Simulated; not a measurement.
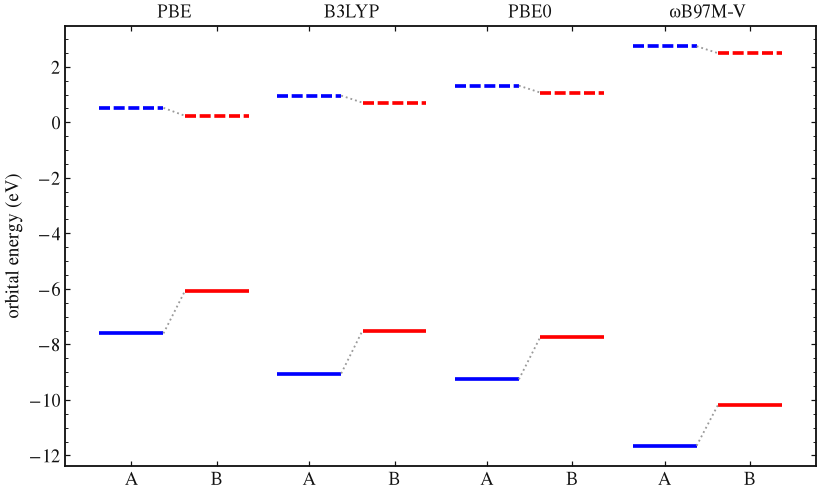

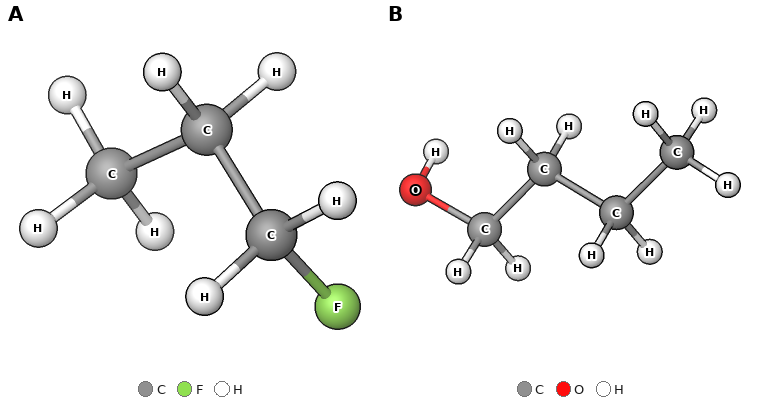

One change: A, C₃H₇F (SMILES CCCF), becomes B, C₄H₁₀O (SMILES CCCCO). F on C is replaced by CH₃O (bound through C). HOMO (solid) and LUMO (dashed) computed in def2-TZVPP at PBE0-D4/def2-TZVP geometries, both minima by their frequencies, gas phase. Empty levels above zero depend strongly on the basis.

Q: What does the change do to HOMO and LUMO?

A: PBE: the HOMO rises by 1.52 eV, the LUMO falls by 0.28 eV, and the separation goes from 8.13 to 6.32 eV. B3LYP: the HOMO rises by 1.55 eV, the LUMO falls by 0.25 eV, and the separation goes from 10.01 to 8.21 eV. PBE0: the HOMO rises by 1.52 eV, the LUMO falls by 0.25 eV, and the separation goes from 10.58 to 8.81 eV. ωB97M-V: the HOMO rises by 1.47 eV, the LUMO falls by 0.25 eV, and the separation goes from 14.40 to 12.68 eV.

Q: Do the functionals agree on the effect?

A: They agree on the direction for both levels; the HOMO shift lies between 1.47 and 1.55 eV and the LUMO shift between −0.28 and −0.25 eV, while the separations themselves differ by up to 6.4 eV between functionals.

Note: one conformer of each flexible molecule.
